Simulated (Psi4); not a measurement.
CH₉NSi₂: single-point calculation

System: CH₉NSi₂.
Method: B3LYP/aug-cc-pVDZ, RKS (Psi4 1.11).

The geometry comes from this level: PBE0-D4/def2-TZVP.

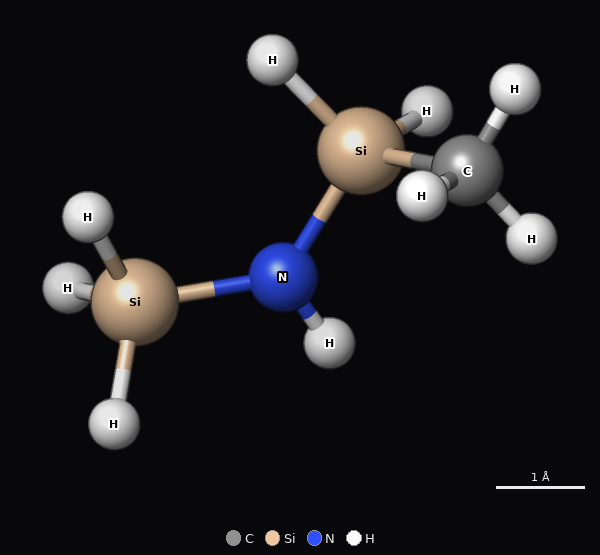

Fig. 1: The structure as given in the input (ball-and-stick view, seen at a tilt). Bond lengths as drawn: C–H 1.09 Å, C–Si 1.87 Å, H–N 1.01 Å, H–Si 1.48 to 1.49 Å and N–Si 1.72 to 1.73 Å.

**Input file (calc.py)**
```python
import psi4

psi4.set_memory(1600000000)
psi4.set_num_threads(1)
psi4.set_output_file('psi4.out', False)

m = psi4.geometry("""
0 1
C      0.548000     2.005600    -0.681400
Si    -0.416900     0.418300    -0.851600
N      0.330700    -0.910900    -0.035400
Si    -0.254700    -1.802600     1.318600
H      0.048800     2.818700    -1.215900
H      0.644700     2.292400     0.368400
H      1.553200     1.899700    -1.098200
H     -0.565400     0.112100    -2.303700
H     -1.769200     0.566800    -0.250900
H      1.189600    -1.253400    -0.443100
H     -1.238600    -0.954600     2.037800
H      0.874300    -2.146100     2.226000
H     -0.924100    -3.080700     0.944100
symmetry c1
""")

options = {'basis': 'aug-cc-pVDZ', 'reference': 'rks', 'scf_type': 'df', 'level_shift': 0.5}
psi4.set_options(options)

energy_value = psi4.energy("b3lyp")
print(f'total energy {energy_value:.8f} hartree = {energy_value * 27.211386:.5f} eV')
```

Command:
```bash
python calc.py
```

**Log**
```
Psi4 1.11 release

   => Loading Basis Set <=

    Name: AUG-CC-PVDZ
    Role: ORBITAL
    Keyword: BASIS

         ---------------------------------------------------------
                                   SCF
                              RKS Reference
                        1 Threads,   1525 MiB Core
         ---------------------------------------------------------

  ==> Geometry <==

    Molecular point group: c1
    Full point group: C1

    Geometry (in Angstrom), charge = 0, multiplicity = 1:

       Center              X                  Y                   Z               Mass
    ------------   -----------------  -----------------  -----------------  -----------------
         C            0.633366079746     2.303969272604    -0.732585555462    12.000000000000
         SI          -0.331533920254     0.716669272604    -0.902785555462    27.976926534650
         N            0.416066079746    -0.612530727396    -0.086585555462    14.003074004430
         SI          -0.169333920254    -1.504230727396     1.267414444538    27.976926534650
         H            0.134166079746     3.117069272604    -1.267085555462     1.007825032230
         H            0.730066079746     2.590769272604     0.317214444538     1.007825032230
         H            1.638566079746     2.198069272604    -1.149385555462     1.007825032230
         H           -0.480033920254     0.410469272604    -2.354885555462     1.007825032230
         H           -1.683833920254     0.865169272604    -0.302085555462     1.007825032230
         H            1.274966079746    -0.955030727396    -0.494285555462     1.007825032230
         H           -1.153233920254    -0.656230727396     1.986614444538     1.007825032230
         H            0.959666079746    -1.847730727396     2.174814444538     1.007825032230
         H           -0.838733920254    -2.782330727396     0.892914444538     1.007825032230

  Running in c1 symmetry.

  Rotational constants: A =      0.38746  B =      0.06272  C =      0.06007 [cm^-1]
  Rotational constants: A =  11615.67381  B =   1880.28540  C =   1800.75087 [MHz]
  Nuclear repulsion =  223.208070059514398

  Charge       = 0
  Multiplicity = 1
  Electrons    = 50
  Nalpha       = 25
  Nbeta        = 25

  ==> Algorithm <==

  SCF Algorithm Type is DF.
  DIIS enabled.
  MOM disabled.
  Fractional occupation disabled.
  Guess Type is SAD.
  Energy threshold   = 1.00e-06
  Density threshold  = 1.00e-06
  Integral threshold = 1.00e-12

  ==> Primary Basis <==

  Basis Set: AUG-CC-PVDZ
    Blend: AUG-CC-PVDZ
    Number of shells: 85
    Number of basis functions: 181
    Number of Cartesian functions: 189
    Spherical Harmonics?: true
    Max angular momentum: 2

  ==> DFT Potential <==

   => LibXC <=

    Version 7.1.2

   => Composite Functional: B3LYP <=

    B3LYP Hyb-GGA Exchange-Correlation Functional

    Deriv               =              1
    GGA                 =           TRUE
    Meta                =          FALSE

    Exchange Hybrid     =           TRUE
    MP2 Hybrid          =          FALSE

   => Exchange Functionals <=

    0.0800   Slater exchange
    0.7200         Becke 88

   => Exact (HF) Exchange <=

    0.2000               HF

   => Correlation Functionals <=

    0.1900   Vosko, Wilk & Nusair (VWN5_RPA)
    0.8100   Lee, Yang & Parr

   => LibXC Density Thresholds  <==

    XC_HYB_GGA_XC_B3LYP:  1.00E-15

   => Molecular Quadrature <=

    Radial Scheme          =       TREUTLER
    Pruning Scheme         =           NONE
    Nuclear Scheme         =       TREUTLER

    Blocking Scheme        =         OCTREE
    BS radius alpha        =              1
    Pruning alpha          =              1
    Radial Points          =             75
    Spherical Points       =            302
    Total Points           =         281136
    Total Blocks           =           2125
    Max Points             =            256
    Max Functions          =            181
    Weights Tolerance      =       1.00E-15

   => Loading Basis Set <=

    Name: (AUG-CC-PVDZ AUX)
    Role: JKFIT
    Keyword: DF_BASIS_SCF

  ==> Integral Setup <==

  DFHelper Memory: AOs need 0.182 GiB; user supplied 0.182 GiB.
  SCF_SUBTYPE=INCORE selected. In-core MEM_DF algorithm will be used.
  Using in-core AOs.

  ==> MemDFJK: Density-Fitted J/K Matrices <==

    J tasked:                   Yes
    K tasked:                   Yes
    wK tasked:                   No
    Memory [MiB]:               186
    Algorithm:                 Core
    Schwarz Cutoff:           1E-12
    Mask sparsity (%):       0.8425
    Fitting Condition:        1E-10

   => Auxiliary Basis Set <=

  Basis Set: (AUG-CC-PVDZ AUX)
    Blend: AUG-CC-PVDZ-JKFIT
    Number of shells: 244
    Number of basis functions: 716
    Number of Cartesian functions: 817
    Spherical Harmonics?: true
    Max angular momentum: 3

  Cached 50.0% of DFT collocation blocks in 0.655 [GiB].

  Minimum eigenvalue in the overlap matrix is 1.8688186831E-04.
  Reciprocal condition number of the overlap matrix is 1.4620413764E-05.
    Using symmetric orthogonalization.

  ==> Pre-Iterations <==

  SCF Guess: Superposition of Atomic Densities via on-the-fly atomic UHF (no occupation information).

   -------------------------
    Irrep   Nso     Nmo
   -------------------------
     A        181     181
   -------------------------
    Total     181     181
   -------------------------

  ==> Iterations <==

                           Total Energy        Delta E     RMS |[F,P]|

   @DF-RKS iter SAD:  -676.67664172772015   -6.76677e+02   0.00000e+00
   @DF-RKS iter   1:  -676.73084326114520   -5.42015e-02   6.23739e-03 DIIS/ADIIS
   @DF-RKS iter   2:  -675.54584376052185    1.18500e+00   9.52087e-03 DIIS/ADIIS
   @DF-RKS iter   3:  -677.30299590225582   -1.75715e+00   1.57746e-03 DIIS/ADIIS
   @DF-RKS iter   4:  -677.33408840657023   -3.10925e-02   8.89890e-04 DIIS/ADIIS
   @DF-RKS iter   5:  -677.34689960333503   -1.28112e-02   1.11400e-04 DIIS/ADIIS
   @DF-RKS iter   6:  -677.34716180409134   -2.62201e-04   2.41297e-05 DIIS
   @DF-RKS iter   7:  -677.34717298147598   -1.11774e-05   4.36790e-06 DIIS
   @DF-RKS iter   8:  -677.34717339326278   -4.11787e-07   8.51862e-07 DIIS
  Energy and wave function converged.

  ==> Post-Iterations <==

   Electrons on quadrature grid:
      Ntotal   =   49.9999574447 ; deviation = -4.256e-05

    Orbital Energies [Eh]
    ---------------------

    Doubly Occupied:

       1A    -66.153017     2A    -66.150707     3A    -14.308058
       4A    -10.169112     5A     -5.296182     6A     -5.293210
       7A     -3.655595     8A     -3.654468     9A     -3.653978
      10A     -3.652841    11A     -3.651585    12A     -3.650824
      13A     -0.850302    14A     -0.703713    15A     -0.549138
      16A     -0.529657    17A     -0.443224    18A     -0.415746
      19A     -0.410919    20A     -0.375335    21A     -0.364569
      22A     -0.343507    23A     -0.332407    24A     -0.326856
      25A     -0.259043

    Virtual:

      26A     -0.018221    27A     -0.003461    28A      0.001708
      29A      0.012181    30A      0.018251    31A      0.024537
      32A      0.031043    33A      0.034392    34A      0.036502
      35A      0.044854    36A      0.049329    37A      0.052791
      38A      0.053872    39A      0.067009    40A      0.073091
      41A      0.082033    42A      0.091320    43A      0.093770
      44A      0.099709    45A      0.108719    46A      0.110009
      47A      0.113378    48A      0.118674    49A      0.120350
      50A      0.126520    51A      0.130130    52A      0.132228
      53A      0.133694    54A      0.145230    55A      0.150381
      56A      0.157070    57A      0.160890    58A      0.183978
      59A      0.197014    60A      0.200333    61A      0.220379
      62A      0.234601    63A      0.240056    64A      0.254635
      65A      0.260104    66A      0.276373    67A      0.292378
      68A      0.305659    69A      0.315251    70A      0.321113
      71A      0.326110    72A      0.329607    73A      0.336617
      74A      0.350799    75A      0.358972    76A      0.363276
      77A      0.365960    78A      0.375318    79A      0.387671
      80A      0.389265    81A      0.391418    82A      0.401499
      83A      0.411854    84A      0.427900    85A      0.430358
      86A      0.434892    87A      0.438720    88A      0.446505
      89A      0.453292    90A      0.457968    91A      0.473702
      92A      0.482648    93A      0.490604    94A      0.511006
      95A      0.522671    96A      0.528031    97A      0.536047
      98A      0.545826    99A      0.553068   100A      0.569843
     101A      0.578103   102A      0.592741   103A      0.596218
     104A      0.599280   105A      0.620471   106A      0.622872
     107A      0.651777   108A      0.653718   109A      0.668179
     110A      0.690412   111A      0.697669   112A      0.705870
     113A      0.732684   114A      0.750693   115A      0.772631
     116A      0.790122   117A      0.823043   118A      0.841004
     119A      0.855248   120A      0.863881   121A      0.872458
     122A      0.893585   123A      0.906234   124A      0.924163
     125A      0.938497   126A      0.952033   127A      0.974915
     128A      1.011703   129A      1.031190   130A      1.105173
     131A      1.111571   132A      1.152414   133A      1.176834
     134A      1.195823   135A      1.200670   136A      1.220244
     137A      1.256256   138A      1.292255   139A      1.322346
     140A      1.352190   141A      1.552825   142A      1.569439
     143A      1.592711   144A      1.641892   145A      1.676645
     146A      1.701301   147A      1.714311   148A      1.719073
     149A      1.763543   150A      1.776422   151A      1.782346
     152A      1.820398   153A      1.834983   154A      1.844927
     155A      1.859489   156A      1.887381   157A      1.902879
     158A      1.919673   159A      1.930253   160A      1.937073
     161A      1.950939   162A      1.958770   163A      2.003082
     164A      2.038201   165A      2.069370   166A      2.128249
     167A      2.156154   168A      2.165171   169A      2.172078
     170A      2.219671   171A      2.254991   172A      2.289246
     173A      2.311051   174A      2.414712   175A      2.455439
     176A      2.491786   177A      2.503841   178A      2.529685
     179A      2.642704   180A      2.665940   181A      3.066329

    Final Occupation by Irrep:
              A
    DOCC [    25 ]
    NA   [    25 ]
    NB   [    25 ]

  @DF-RKS Final Energy:  -677.34717339326278

   => Energetics <=

    Nuclear Repulsion Energy =            223.2080700595143981
    One-Electron Energy =               -1377.5123362219949286
    Two-Electron Energy =                 523.4607468544421636
    DFT Exchange-Correlation Energy =     -46.5036540852245750
    Empirical Dispersion Energy =           0.0000000000000000
    VV10 Nonlocal Energy =                  0.0000000000000000
    Total Energy =                       -677.3471733932627785

Computation Completed

Properties will be evaluated at   0.000000,   0.000000,   0.000000 [a0]

Properties computed using the SCF density matrix

 Multipole Moments:

 ------------------------------------------------------------------------------------
     Multipole            Electronic (a.u.)      Nuclear  (a.u.)        Total (a.u.)
 ------------------------------------------------------------------------------------

 L = 1.  Multiply by 2.5417464519 to convert [e a0] to [Debye]
 Dipole X            :         -0.1172584            0.5330993            0.4158409
 Dipole Y            :         -2.5817587            2.7409790            0.1592203
 Dipole Z            :          0.0183047           -0.1757025           -0.1573979
 Magnitude           :                                                    0.4722804

 ------------------------------------------------------------------------------------

	total time  =         20 seconds =       0.33 minutes
```

**Standard output**
```
total energy -677.34717339 hartree = -18431.55539 eV
```

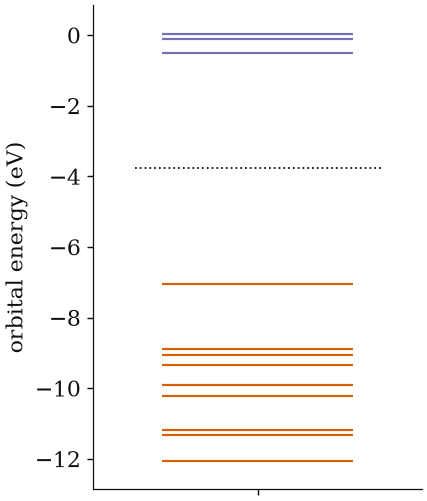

Fig. 2: Orbital energies near the frontier; the dotted line parts filled from empty levels, and levels within 0.02 eV of each other stand side by side. Highest filled −7.05 eV, lowest empty −0.50 eV, 6.55 eV apart.

**Results in brief**

| quantity | value |
| --- | --- |
| outcome | converged |
| total energy | −677.347173 hartree |
| basis functions | 181 |
| HOMO | −7.05 eV |
| LUMO | −0.50 eV |
| dipole moment | 1.20 D |
| hardware | 1 thread of Intel Xeon (Sapphire Rapids), 16 GiB of memory available, shared host |
| wall time | 22 s |
| peak memory | 1.1 GiB |
